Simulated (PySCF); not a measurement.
# C$_{5}$H$_{8}$FN: NMR shielding calculation

System: C$_{5}$H$_{8}$FN.
Method: GIAO PBE0/pcSseg-1 NMR shielding, non-relativistic, gas phase (PySCF 2.14.0).

Some settings of this run were made unusual or wrong on purpose. The geometry comes from this level: GFN2-xTB. Figures and captions count atoms from 1; the log counts them from 0 in places.

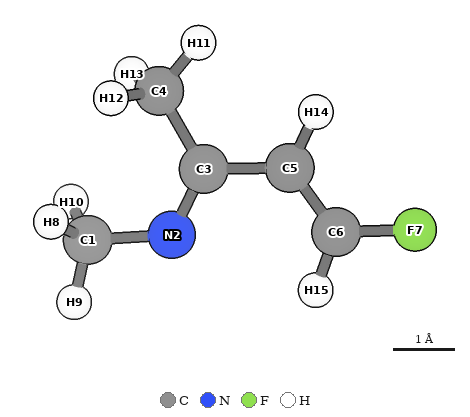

Fig. 1: The structure (ball-and-stick view, seen at a tilt; atoms are numbered from 1 in the order of the input). Bond lengths as drawn: C–C 1.33 to 1.51 Å, C–F 1.34 Å, C–H 1.08 to 1.09 Å and C–N 1.27 to 1.43 Å.

## The input
```
{"job": {"kind": "nmr", "xc": "PBE0", "basis": "pcSseg-1", "pop": false, "scf": {"damp": 2.0, "max_cycle": 71}}, "charge": 0, "multiplicity": 1}
C     -2.056165    -0.456877     0.049957
N     -0.657160    -0.753418    -0.008989
C      0.195251     0.149698    -0.274282
C     -0.139900     1.591535    -0.550593
C      1.606306    -0.219797    -0.319055
C      2.027670    -1.464321    -0.135461
F      3.326838    -1.782046    -0.180057
H     -2.279322     0.317845     0.790747
H     -2.578176    -1.372300     0.325389
H     -2.436120    -0.109033    -0.915921
H      0.749433     2.184624    -0.738586
H     -0.677156     2.014598     0.298666
H     -0.798609     1.654702    -1.416995
H      2.324624     0.563510    -0.512297
H      1.388073    -2.310732     0.059910
```

The first line tells a small driver script what to run in PySCF; the rest is the geometry in Å.

Run on 1 CPU thread, shared host.

Run as:
```bash
OMP_NUM_THREADS=1 python <driver script> task.json out
```

## What the program printed
```
damping 2.00 in the first 6 cycles
final grid: 121616 points
cycle   1  E = -349.3931464148  dE =  8.930e-01  |g| = 5.552e-01  |ddm| = 3.438e+00
cycle   2  E = -348.6702682951  dE =  7.229e-01  |g| = 1.894e+00  |ddm| = 1.109e+00
cycle   3  E = -338.3230480867  dE =  1.035e+01  |g| = 6.369e+00  |ddm| = 3.960e+00
cycle   4  E = -279.6440446310  dE =  5.868e+01  |g| = 1.660e+01  |ddm| = 1.039e+01
cycle   5  E = 39.0368254113  dE =  3.187e+02  |g| = 1.834e+01  |ddm| = 2.432e+01
cycle   6  E = 8.7985492063  dE = -3.024e+01  |g| = 2.574e+01  |ddm| = 3.098e+01
cycle   7  E = -99.3878973816  dE = -1.082e+02  |g| = 2.238e+01  |ddm| = 2.333e+01
cycle   8  E = -253.7753098180  dE = -1.544e+02  |g| = 1.191e+01  |ddm| = 6.693e+01
cycle   9  E = -287.6713627513  dE = -3.390e+01  |g| = 1.193e+01  |ddm| = 6.168e+01
cycle  10  E = -330.3549212646  dE = -4.268e+01  |g| = 6.507e+00  |ddm| = 1.930e+01
cycle  11  E = -335.7192203390  dE = -5.364e+00  |g| = 5.277e+00  |ddm| = 1.777e+01
cycle  12  E = -341.2307873020  dE = -5.512e+00  |g| = 4.285e+00  |ddm| = 1.223e+01
cycle  13  E = -349.1484152805  dE = -7.918e+00  |g| = 1.072e+00  |ddm| = 6.738e+00
cycle  14  E = -349.3193578799  dE = -1.709e-01  |g| = 8.032e-01  |ddm| = 2.033e+00
cycle  15  E = -349.4448677902  dE = -1.255e-01  |g| = 2.710e-01  |ddm| = 9.243e-01
cycle  16  E = -349.4584552212  dE = -1.359e-02  |g| = 8.250e-02  |ddm| = 2.404e-01
cycle  17  E = -349.4598486237  dE = -1.393e-03  |g| = 2.748e-02  |ddm| = 7.858e-02
cycle  18  E = -349.4599929714  dE = -1.443e-04  |g| = 1.419e-02  |ddm| = 4.170e-02
cycle  19  E = -349.4600407479  dE = -4.778e-05  |g| = 6.594e-03  |ddm| = 1.758e-02
cycle  20  E = -349.4600513062  dE = -1.056e-05  |g| = 1.202e-03  |ddm| = 6.187e-03
cycle  21  E = -349.4600515755  dE = -2.693e-07  |g| = 3.647e-04  |ddm| = 1.254e-03
cycle  22  E = -349.4600516052  dE = -2.966e-08  |g| = 1.254e-04  |ddm| = 3.547e-04
cycle  23  E = -349.4600516084  dE = -3.219e-09  |g| = 3.179e-05  |ddm| = 1.277e-04
cycle  24  E = -349.4600516085  dE = -3.706e-11  |g| = 3.090e-05  |ddm| = 4.451e-05
converged SCF energy = -349.4600516085

GIAO shielding tensors (ppm)
atom      isotropic    diamagn.    paramagn.     s11        s22        s33       span
  0 C      146.642     248.399    -101.757    130.503    134.924    174.498     43.995
  1 N      -83.800     331.276    -415.076   -446.740    -78.969    274.309    721.050
  2 C       17.386     255.634    -238.248    -94.999     20.612    126.547    221.546
  3 C      166.263     251.736     -85.473    154.825    160.237    183.726     28.901
  4 C       67.173     257.108    -189.935    -24.290     93.602    132.209    156.499
  5 C       18.021     253.334    -235.313    -73.948     50.818     77.194    151.142
  6 F      291.125     468.659    -177.535    171.773    267.094    434.507    262.734
  7 H       28.700      30.698      -1.998     25.089     27.828     33.182      8.093
  8 H       27.485      29.499      -2.014     23.595     27.101     31.759      8.164
  9 H       28.709      30.203      -1.494     25.124     27.661     33.341      8.216
 10 H       30.036      30.857      -0.821     26.199     29.575     34.333      8.134
 11 H       29.812      30.796      -0.985     25.897     28.662     34.876      8.980
 12 H       29.888      30.293      -0.405     26.047     28.579     35.037      8.991
 13 H       25.785      31.618      -5.832     23.025     24.302     30.029      7.004
 14 H       23.652      31.217      -7.566     20.509     23.394     27.052      6.544
```

## What the run reported

| quantity | value |
| --- | --- |
| outcome | converged |
| total energy | −349.460052 hartree |
| HOMO | −6.91 eV |
| LUMO | −1.10 eV |
| dipole moment | 2.42 D |
| isotropic shielding, C | 17.4 to 166.3 ppm |
| isotropic shielding, N | −83.8 ppm |
| isotropic shielding, F | 291.1 ppm |
| isotropic shielding, H | 23.7 to 30.0 ppm |
| wall time | 19 s |
| peak memory | 0.74 GiB |

## What went wrong

Some settings of this run were drawn to be unusual or wrong. It converged; results that depend on the unusual settings are not reference values.

Hardware used: one thread of Arm Neoverse V2. The machine was shared with other jobs.
